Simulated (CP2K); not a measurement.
# PM3 run of GeSiH5OF (SMILES F[SiH2][O][GeH3])

What is the vertical singlet–triplet gap of GeSiH5OF at PM3? 

The results are computed with CP2K 2026.2.

2 further runs of the same task are left out: 1 that didn't finish, 1 set aside as unsound or not needed.

**1. The molecule**

GeSiH5OF has 9 atoms, charge 0, and is taken as a singlet. As SMILES, `F[SiH2][O][GeH3]`. The shape is that of a PBE0-D4/def2-TZVP optimisation. This is one conformer, not always the lowest.

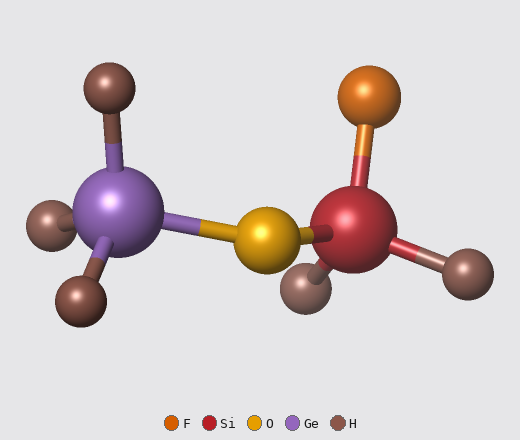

The structure, seen from a chosen angle (fluorine orange, silicon red, oxygen amber, germanium purple, hydrogen brown).

**2. Energy and gradient at PM3**

gas.inp reads:

```
&GLOBAL
    PROJECT_NAME gas
    RUN_TYPE ENERGY_FORCE
    PRINT_LEVEL MEDIUM
&END GLOBAL

&FORCE_EVAL
    METHOD QUICKSTEP
    &DFT
        &QS
            METHOD PM3
            EPS_DEFAULT 1.0E-10
            &SE
                &COULOMB
                    CUTOFF [angstrom] 50
                    RC_RANGE [angstrom] 0
                &END COULOMB
                &EXCHANGE
                    CUTOFF [angstrom] 50
                    RC_RANGE [angstrom] 0
                &END EXCHANGE
            &END SE
        &END QS
        &POISSON
            PERIODIC NONE
            POISSON_SOLVER ANALYTIC
        &END POISSON
        &SCF
            SCF_GUESS ATOMIC
            EPS_SCF 1.0E-07
            MAX_SCF 150
            &DIAGONALIZATION
                ALGORITHM STANDARD
            &END DIAGONALIZATION
            &MIXING
                METHOD DIRECT_P_MIXING
                ALPHA 0.4
            &END MIXING
        &END SCF
        # extra output
        &PRINT
            &MOMENTS
                PERIODIC F
                REFERENCE COM
                MAX_MOMENT 1
            &END MOMENTS
            &MO ON
                ENERGIES T
                OCCUPATION_NUMBERS T
                NDIGITS 6
                &EACH
                    QS_SCF 0
                &END EACH
                ADD_LAST NUMERIC
            &END MO
            &HIRSHFELD OFF
            &END HIRSHFELD
        &END PRINT
    &END DFT
    # atoms, cell and kinds
    &SUBSYS
        # box in angstrom
        &CELL
            ABC 16.3 16.2 16.3
            PERIODIC NONE
        &END CELL
        &COORD
            F      6.019850     8.328350     9.533450
            Si     7.185950     9.331450     9.098050
            O      8.459350     8.506350     8.547850
            Ge     8.803750     7.444150     7.158350
            H      7.597350    10.086050    10.299750
            H      6.608550    10.198550     8.042350
            H      7.881250     7.857450     6.000250
            H      8.536950     6.001450     7.604650
            H     10.280150     7.676450     6.821450
        &END COORD
    &END SUBSYS
    # extra output
    &PRINT
        &FORCES ON
        &END FORCES
    &END PRINT
&END FORCE_EVAL
```

Started as:

```bash
$ OMP_NUM_THREADS=1 cp2k.psmp gas.inp > gas.out
```

What it wrote:

```text
CP2K| version string:                                       CP2K version 2026.2
[...]
 GLOBAL| Method name                                                        CP2K
[...]
 GLOBAL| Run type                                                   ENERGY_FORCE
[...]
                             - Atoms:                                          9
[...]
                             - Spherical basis functions:                     21
[...]
 Number of electrons:                                                         26
[...]
     1 P_Mix/Diag. 0.40E+00    0.0     0.78781438       -31.5702813235 -3.16E+01
[...]
    23 DIIS/Diag.  0.49E-07    0.0     0.00000006       -35.7703853257 -7.11E-14
  *** SCF run converged in    23 steps ***
  Core-core repulsion energy [eV]:                           1335.38430220089276
  Core Hamiltonian energy [eV]:                             -1611.56487828189711
  Two-electron integral energy [eV]:                        -1394.36221942443467
  Electronic energy [eV]:                                   -2308.74598799411433
  Total energy [eV]:                                         -973.36168579322191
  Atomic reference energy [eV]:                               967.30976925234620
  Heat of formation [kcal/mol]:                              -139.56052192287902
[...]
 SE_DIPOLE| Moment [Debye]         -0.58646852      -0.14717580       1.36134043
 SE_DIPOLE| Derivative [a.u.]       0.00000000       0.00000000       0.00000000
 ENERGY| Total FORCE_EVAL ( QS ) energy [hartree]            -35.770385325651134
 FORCES| Atomic forces [hartree/bohr]
 FORCES|   Atom     x               y               z               |f|
 FORCES|      1 -2.96292316E-03 -7.43193185E-03  2.07740701E-03   8.26608399E-03
 FORCES|      2 -2.49846019E-02  8.32541100E-03  2.91148907E-03   2.64956519E-02
 FORCES|      3  3.06777639E-02 -1.62523707E-02 -1.03625085E-03   3.47323850E-02
 FORCES|      4 -6.25626927E-03  3.34064132E-03  7.18662220E-04   7.12862294E-03
 FORCES|      5  3.45856973E-03  7.72521513E-03  6.26731638E-03   1.05318521E-02
 FORCES|      6 -2.96755893E-03  9.67339871E-03 -4.82519838E-03   1.12099772E-02
 FORCES|      7  5.78073265E-03 -5.48167144E-03  9.40136485E-04   8.02181079E-03
 FORCES|      8  2.27408669E-03  3.29945760E-03 -5.60240934E-03   6.88802447E-03
 FORCES|      9 -5.01979977E-03 -3.19814981E-03 -1.45115260E-03   6.12636889E-03
 FORCES| Sum    -4.85722573E-16  1.24900090E-16 -4.99600361E-16
 FORCES| Total atomic force                                       7.07903222E-16
[...]
```

Wall time 0.29 s (1 thread of Arm Neoverse V1, shared host).

**3. The triplet, same level**

job.inp reads:

```
&GLOBAL
  PROJECT_NAME job
  RUN_TYPE ENERGY_FORCE
  PRINT_LEVEL MEDIUM
&END GLOBAL

&FORCE_EVAL
  METHOD QUICKSTEP
  &DFT
    MULTIPLICITY 3
    SPIN_POLARIZED T
    &QS
      METHOD PM3
      EPS_DEFAULT 1.0E-10
      &SE
        &COULOMB
          CUTOFF [angstrom] 50
          RC_RANGE [angstrom] 0
        &END COULOMB
        &EXCHANGE
          CUTOFF [angstrom] 50
          RC_RANGE [angstrom] 0
        &END EXCHANGE
      &END SE
    &END QS
    &POISSON
      PERIODIC NONE
      POISSON_SOLVER ANALYTIC
    &END POISSON
    &SCF
      SCF_GUESS ATOMIC
      EPS_SCF 1.0E-07
      MAX_SCF 40
      &OT
        MINIMIZER DIIS
        PRECONDITIONER FULL_SINGLE_INVERSE
      &END OT
      &OUTER_SCF
        EPS_SCF 1.0E-07
        MAX_SCF 10
      &END OUTER_SCF
    &END SCF
    &PRINT
      &MOMENTS
        PERIODIC F
        REFERENCE COM
        MAX_MOMENT 1
      &END MOMENTS
      &MO_CUBES
        NLUMO 5
        NHOMO -1
        WRITE_CUBE F
      &END MO_CUBES
      &HIRSHFELD OFF
      &END HIRSHFELD
    &END PRINT
  &END DFT
  &SUBSYS
    &CELL
      ABC 16.3 16.2 16.3
      PERIODIC NONE
    &END CELL
    &COORD
      F      6.019850     8.328350     9.533450
      Si     7.185950     9.331450     9.098050
      O      8.459350     8.506350     8.547850
      Ge     8.803750     7.444150     7.158350
      H      7.597350    10.086050    10.299750
      H      6.608550    10.198550     8.042350
      H      7.881250     7.857450     6.000250
      H      8.536950     6.001450     7.604650
      H     10.280150     7.676450     6.821450
    &END COORD
  &END SUBSYS
  &PRINT
    &FORCES ON
    &END FORCES
  &END PRINT
&END FORCE_EVAL
```

Started as:

```bash
$ OMP_NUM_THREADS=1 cp2k.psmp -i job.inp > job.out 2>&1
```

What it wrote:

```text
CP2K| version string:                                       CP2K version 2026.2
[...]
 GLOBAL| Method name                                                        CP2K
[...]
 GLOBAL| Run type                                                   ENERGY_FORCE
[...]
                             - Atoms:                                          9
[...]
                             - Spherical basis functions:                     21
[...]
 Number of electrons:                                                         14
[...]
     1 OT DIIS     0.80E-01    0.0     0.17854648       -32.1881057785 -3.22E+01
[...]
     7 OT DIIS     0.80E-01    0.0     0.00000010       -35.6414895125 -1.31E-11
  *** SCF run converged in     7 steps ***
  Core-core repulsion energy [eV]:                           1335.38430220089276
  Core Hamiltonian energy [eV]:                             -1604.20878149435839
  Two-electron integral energy [eV]:                        -1402.05954610220192
  Electronic energy [eV]:                                   -2305.23855454545901
  Total energy [eV]:                                         -969.85425234456659
  Atomic reference energy [eV]:                               967.30976925234620
  Heat of formation [kcal/mol]:                               -58.67717870458829
[...]
 SE_DIPOLE| Moment [Debye]         -0.40707121      -0.84129180       0.03778979
 SE_DIPOLE| Derivative [a.u.]       0.00000000       0.00000000       0.00000000
 *** WARNING in qs_scf_post_se.F:140 :: Printing of MO cube files not ***
 *** implemented for Semi-Empirical method.                           ***
 ENERGY| Total FORCE_EVAL ( QS ) energy [hartree]            -35.641489512521680
 FORCES| Atomic forces [hartree/bohr]
 FORCES|   Atom     x               y               z               |f|
 FORCES|      1 -1.23992832E-03 -6.77588886E-03  1.61983381E-03   7.07629520E-03
 FORCES|      2 -3.04608109E-02  1.18636111E-02  8.93753169E-03   3.38893161E-02
 FORCES|      3  2.60716157E-02 -2.86281554E-02 -3.63501481E-02   5.31096384E-02
 FORCES|      4  5.66682463E-02 -1.82854116E-02  8.75575333E-02   1.05886581E-01
 FORCES|      5  3.16088410E-03  7.69414914E-03  6.10553043E-03   1.03183633E-02
 FORCES|      6 -1.96101299E-03  9.59602605E-03 -4.27241475E-03   1.06856360E-02
 FORCES|      7 -3.78657696E-02  1.83599377E-02 -4.38305135E-02   6.07619760E-02
 FORCES|      8 -3.10281406E-03  7.51348915E-03 -1.25314125E-02   1.49370772E-02
 FORCES|      9 -1.12704102E-02 -1.33775741E-03 -7.23594040E-03   1.34599619E-02
 FORCES| Sum     1.94289029E-16  6.93889390E-17 -5.55111512E-17
 FORCES| Total atomic force                                       2.13645828E-16
[...]
```

It took 1.6 s on 1 thread of Arm Neoverse V1, shared host.

**4. Summary of results**

Level: PM3.

| quantity | value |
| --- | --- |
| singlet: total energy | -35.77039 Eh |
| singlet: dipole moment | 1.49 D |
| singlet: HOMO energy | -9.71 eV |
| singlet: heat of formation at this unrelaxed shape | -139.6 kcal/mol |
| singlet: largest force on an atom | 1.786 eV/Å |
| triplet: total energy | -35.64149 Eh |
| triplet: dipole moment | 0.94 D |
| triplet: heat of formation at this unrelaxed shape | -58.7 kcal/mol |
| triplet: largest force on an atom | 5.445 eV/Å |
| vertical energy of the triplet above the singlet | 3.507 eV |

**Reading.** At this shape the triplet lies 3.51 eV (338 kJ/mol) above the singlet. The largest force (singlet) is 1.79 eV/Å: the shape isn't a stationary point for this species at this level.
